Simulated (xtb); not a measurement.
**Run report: CH₆ClGeN, energy and gradient calculation**

System: CH₆ClGeN.
Method: GFN1-xTB (xtb 6.7.1).

The geometry comes from this level: GFN2-xTB.

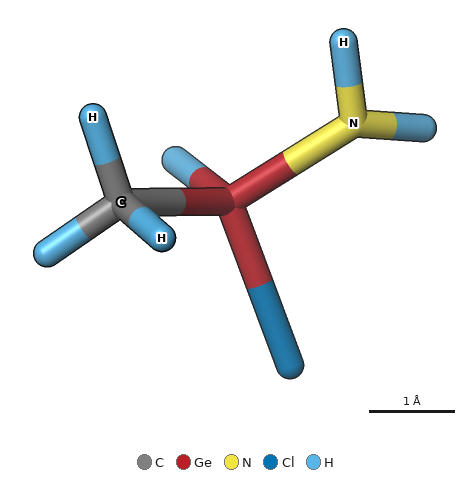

Fig. 1: The structure (stick view, seen at a tilt). Sticks mark near contacts. Bond lengths as drawn: Cl–Ge 2.10 Å, C–Ge 1.97 Å, C–H 1.09 Å, Ge–H 1.53 Å, Ge–N 1.82 Å and H–N 1.01 Å.

## Summary

```json
{"quantity": "outcome", "value": "converged"}
{"quantity": "electrons treated", "value": "26"}
{"quantity": "total energy", "value": "−14.529777 hartree"}
{"quantity": "dispersion energy", "value": "−0.003345 hartree"}
{"quantity": "basis functions", "value": "40"}
{"quantity": "largest force", "value": "1.202 eV/Å"}
{"quantity": "HOMO", "value": "−11.11 eV"}
{"quantity": "LUMO", "value": "−4.69 eV"}
{"quantity": "dipole moment", "value": "3.12 D"}
{"quantity": "hardware", "value": "1 thread of Intel Xeon (Granite Rapids), 16 GiB of memory available, shared host"}
{"quantity": "peak memory", "value": "0.073 GiB"}
```

## The input (struc.tmol)
```
$coord
     -1.495037926236      2.383228102072     -0.445351755791  c
     -0.192241838658     -1.104450433538     -0.635042464180  ge
      2.416732946261     -1.409376641007      1.583817259571  n
     -2.888332997923     -3.695038183265      0.710707098211  cl
     -2.033194132007      2.803370911360      1.492260028833  h
     -0.071110394070      3.738218425212     -1.032187306532  h
     -3.144504271377      2.618706874461     -1.643192454407  h
      0.440211700732     -1.924251420923     -3.339089370430  h
      3.061205143804     -3.167729005449      1.948402120795  h
      3.906290666736     -0.242716423447      1.359676843929  h
$end
```

Launched with:
```bash
xtb struc.tmol --gfn1 --grad > xtb.out 2> xtb.err
```

## Log
```
* xtb version 6.7.1
   ID    Z sym.   atoms
    1    6 c      1
    2   32 ge     2
    3    7 n      3
    4   17 cl     4
    5    1 h      5-10

           -------------------------------------------------
          |                Calculation Setup                |
           -------------------------------------------------

          program call               : xtb struc.tmol --gfn1 --grad
          coordinate file            : struc.tmol
          omp threads                :                     1

########################################################################
[WARNING] Please study the warnings concerning your input carefully
-1- prog_main_parseArguments: The use of '--gfn1' is discouraged, please use '--gfn 1' next time
########################################################################

           -------------------------------------------------
          |                 G F N 1 - x T B                 |
           -------------------------------------------------

      * Hamiltonian:
        H0-scaling (s, p, d)           1.850000    2.250000    2.000000
        zeta-weighting                 0.000000
      * Dispersion:
        s8                             2.400000
        a1                             0.630000
        a2                             5.000000
        s9                             0.000000
      * Repulsion:
        kExp                           1.500000
        rExp                           1.000000
      * Coulomb:
        alpha                          2.000000
        third order                    atomic
        anisotropic                    false
      * Halogen bond correction:
        rad-scale                      1.300000
        damping                        0.440000

          ...................................................
          :                      SETUP                      :
          :.................................................:
          :  # basis functions                  40          :
          :  # atomic orbitals                  38          :
          :  # shells                           22          :
          :  # electrons                        26          :
          :  # halogen bonds                     1          :
          :  max. iterations                   250          :
          :  Hamiltonian                  GFN1-xTB          :
          :  restarted?                      false          :
          :  GBSA solvation                  false          :
          :  PC potential                    false          :
          :  electronic temp.          300.0000000     K    :
          :  accuracy                    1.0000000          :
          :  -> integral cutoff          0.2500000E+02      :
          :  -> integral neglect         0.1000000E-07      :
          :  -> SCF convergence          0.1000000E-05 Eh   :
          :  -> wf. convergence          0.2000000E-04 e    :
          :  Broyden damping             0.4000000          :
          :  net charge                          0          :
          :  unpaired electrons                  0          :
          ...................................................

 iter      E             dE          RMSdq      gap      omega  full diag
   1    -14.6326290 -0.146326E+02  0.620E+00    5.96       0.0  T
   2    -14.6420621 -0.943317E-02  0.376E+00    6.47       1.0  T
   3    -14.6360387  0.602340E-02  0.516E-01    6.24       1.0  T
   4    -14.6341392  0.189951E-02  0.574E-01    6.58       1.0  T
   5    -14.6429415 -0.880232E-02  0.603E-02    6.43       1.0  T
   6    -14.6429638 -0.222241E-04  0.158E-02    6.43       2.0  T
   7    -14.6429666 -0.286945E-05  0.271E-03    6.42      11.7  T
   8    -14.6429667 -0.324613E-07  0.541E-04    6.42      58.4  T
   9    -14.6429667  0.113852E-09  0.188E-04    6.42     168.6  T
  10    -14.6429667 -0.337431E-09  0.473E-05    6.42     668.5  T

   *** convergence criteria satisfied after 10 iterations ***

         #    Occupation            Energy/Eh            Energy/eV
      -------------------------------------------------------------
         1        2.0000           -0.8989849             -24.4626
       ...           ...                  ...                  ...
         7        2.0000           -0.5184536             -14.1078
         8        2.0000           -0.4908457             -13.3566
         9        2.0000           -0.4808664             -13.0850
        10        2.0000           -0.4774275             -12.9915
        11        2.0000           -0.4617151             -12.5639
        12        2.0000           -0.4410742             -12.0022
        13        2.0000           -0.4082799             -11.1099 (HOMO)
        14                         -0.1722391              -4.6869 (LUMO)
        15                         -0.1487912              -4.0488
        16                         -0.1455518              -3.9607
        17                         -0.1352741              -3.6810
        18                         -0.1230496              -3.3483
       ...                                ...                  ...
        38                          0.6162285              16.7684
      -------------------------------------------------------------
                  HL-Gap            0.2360408 Eh            6.4230 eV
             Fermi-level           -0.2902595 Eh           -7.8984 eV

 SCC (total)                   0 d,  0 h,  0 min,  0.007 sec
 SCC setup                      ...        0 min,  0.000 sec (  1.055%)
 Dispersion                     ...        0 min,  0.000 sec (  0.482%)
 classical contributions        ...        0 min,  0.000 sec (  0.245%)
 integral evaluation            ...        0 min,  0.002 sec ( 24.984%)
 iterations                     ...        0 min,  0.002 sec ( 27.678%)
 molecular gradient             ...        0 min,  0.003 sec ( 44.422%)
 printout                       ...        0 min,  0.000 sec (  1.052%)

         :::::::::::::::::::::::::::::::::::::::::::::::::::::
         ::                     SUMMARY                     ::
         :::::::::::::::::::::::::::::::::::::::::::::::::::::
         :: total energy             -14.529777466167 Eh    ::
         :: gradient norm              0.034323862093 Eh/a0 ::
         :: HOMO-LUMO gap              6.422996810178 eV    ::
         ::.................................................::
         :: SCC energy               -14.642966664706 Eh    ::
         :: -> electrostatic           0.029702316048 Eh    ::
         :: repulsion energy           0.116534552476 Eh    ::
         :: dispersion energy         -0.003345353937 Eh    ::
         :: halogen bond corr.         0.000000000000 Eh    ::
         :: add. restraining           0.000000000000 Eh    ::
         :: total charge               0.000000000000 e     ::
         :::::::::::::::::::::::::::::::::::::::::::::::::::::

           -------------------------------------------------
          |                Property Printout                |
           -------------------------------------------------

    * Orbital Energies and Occupations

         #    Occupation            Energy/Eh            Energy/eV
      -------------------------------------------------------------
         1        2.0000           -0.8989849             -24.4626
         2        2.0000           -0.7337158             -19.9654
         3        2.0000           -0.6291032             -17.1188
         4        2.0000           -0.5960574             -16.2195
         5        2.0000           -0.5402724             -14.7016
         6        2.0000           -0.5189564             -14.1215
         7        2.0000           -0.5184536             -14.1078
         8        2.0000           -0.4908457             -13.3566
         9        2.0000           -0.4808664             -13.0850
        10        2.0000           -0.4774275             -12.9915
        11        2.0000           -0.4617151             -12.5639
        12        2.0000           -0.4410742             -12.0022
        13        2.0000           -0.4082799             -11.1099 (HOMO)
        14                         -0.1722391              -4.6869 (LUMO)
        15                         -0.1487912              -4.0488
        16                         -0.1455518              -3.9607
        17                         -0.1352741              -3.6810
        18                         -0.1230496              -3.3483
        19                         -0.1051566              -2.8615
        20                         -0.1025880              -2.7916
        21                         -0.0856875              -2.3317
        22                         -0.0640653              -1.7433
        23                         -0.0419103              -1.1404
        24                         -0.0343188              -0.9339
       ...                                ...                  ...
        38                          0.6162285              16.7684
      -------------------------------------------------------------
                  HL-Gap            0.2360408 Eh            6.4230 eV
             Fermi-level           -0.2902595 Eh           -7.8984 eV

  Mulliken/CM5 charges         n(s)   n(p)   n(d)
     1c    -0.16437 -0.29828   1.040  3.124  0.000
     2ge    0.34916  0.30318   1.293  1.759  0.599
     3n    -0.52306 -0.96217   1.487  4.036  0.000
     4cl   -0.13051 -0.11597   1.932  5.210 -0.012
     5h     0.05018  0.10408   0.950  0.000  0.000
     6h     0.04346  0.09693   0.957  0.000  0.000
     7h     0.04291  0.09603   0.957  0.000  0.000
     8h    -0.06886 -0.00586   1.069  0.000  0.000
     9h     0.20193  0.39222   0.798  0.000  0.000
    10h     0.19914  0.38983   0.801  0.000  0.000

Wiberg/Mayer (AO) data.
largest (>0.10) Wiberg bond orders for each atom

 ---------------------------------------------------------------------------
     #   Z sym  total        # sym  WBO       # sym  WBO       # sym  WBO
 ---------------------------------------------------------------------------
     1   6 c    3.980 --     2 ge   0.977     6 h    0.964     7 h    0.962
                             5 h    0.954
     2  32 ge   4.390 --     4 cl   1.276     3 n    1.128     1 c    0.977
                             8 h    0.885
     3   7 n    3.118 --     2 ge   1.128    10 h    0.939     9 h    0.934
     4  17 cl   1.390 --     2 ge   1.276
     5   1 h    1.000 --     1 c    0.954
     6   1 h    1.001 --     1 c    0.964
     7   1 h    1.001 --     1 c    0.962
     8   1 h    1.000 --     2 ge   0.885
     9   1 h    0.963 --     3 n    0.934
    10   1 h    0.963 --     3 n    0.939
 ---------------------------------------------------------------------------

Topologies differ in total number of bonds
Writing topology from bond orders to xtbtopo.mol

 dipole moment from electron density (au)
     X       Y       Z
   1.0197   0.5896  -0.3495  total (Debye):    3.123

           -------------------------------------------------
          | TOTAL ENERGY              -14.529777466167 Eh   |
          | GRADIENT NORM               0.034323862093 Eh/α |
          | HOMO-LUMO GAP               6.422996810178 eV   |
           -------------------------------------------------

------------------------------------------------------------------------
------------------------------------------------------------------------
 total:
 *  cpu-time:     0 d,  0 h,  0 min,  0.011 sec
 * ratio c/w:     1.000 speedup
 SCF:
 *  cpu-time:     0 d,  0 h,  0 min,  0.007 sec
 * ratio c/w:     1.000 speedup
```

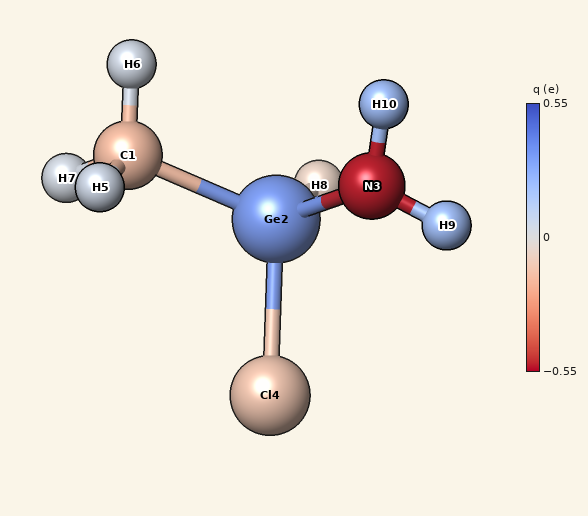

Fig. 2: Mulliken charges, as the colour of each atom (ball-and-stick view, seen at a tilt; atoms are numbered from 1 in the order of the input). By element: C −0.16, Ge +0.35, N −0.52, Cl −0.13 and H −0.07 to +0.20 e.
